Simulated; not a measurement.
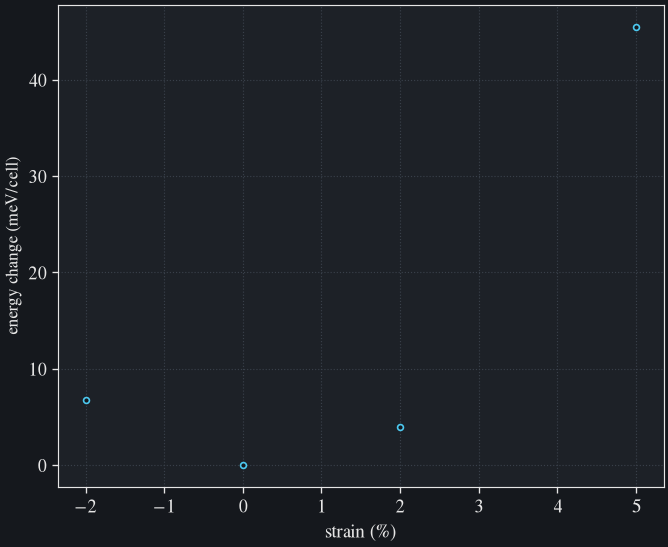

The figure shows the energy change against strain for ReS₂ (a slab or sheet, periodic in two directions).

Structure:
```xyz
3
Lattice="3.2816 0.0000 0.0000 -1.6408 2.8419 0.0000 0.0000 0.0000 32.0000" Properties=species:S:1:pos:R:3 pbc="T T T"
Re    0.0000    0.0000   16.0000
S     0.0000    1.8946   17.4522
S     0.0000    1.8946   14.5478
```

Method: a free-standing sheet under strain in its plane, atoms relaxed at each strain, energy counts from the given unstrained cell, the sheet is isolated along c, plane waves with PAW datasets, Γ-centred k mesh. Level: PBE with D3(BJ), no spin polarisation.

wave cutoff 420 eV; k mesh 12×12×1; occupations Gaussian; smearing width 0.1 eV; boundary isolated; strain kind along x.

Q: Does the undistorted structure sit at the bottom of the curve?

A: Yes: the energy rises on both sides of the starting structure, which is therefore a minimum along this path.

Caveats: no spin polarisation, a magnetic state may lie lower; xc potential rough in thin density.

The computed values:

```csv
strain (%),energy change (meV/cell)
-2,6.71
0,0.00
2,4.00
5,45.49
```

Wall times with 3 atoms in the input: PBE+D3(BJ) cell relaxation, 22 s on 2 threads of Arm Neoverse V2; PBE+D3(BJ) relaxation (3 runs), 57 to 76 s each on 2 threads of Intel Xeon Platinum 8175M (Skylake/Cascade Lake). The times give a sense of scale, and aren't a controlled comparison. The hosts were shared, and the program was a development build.
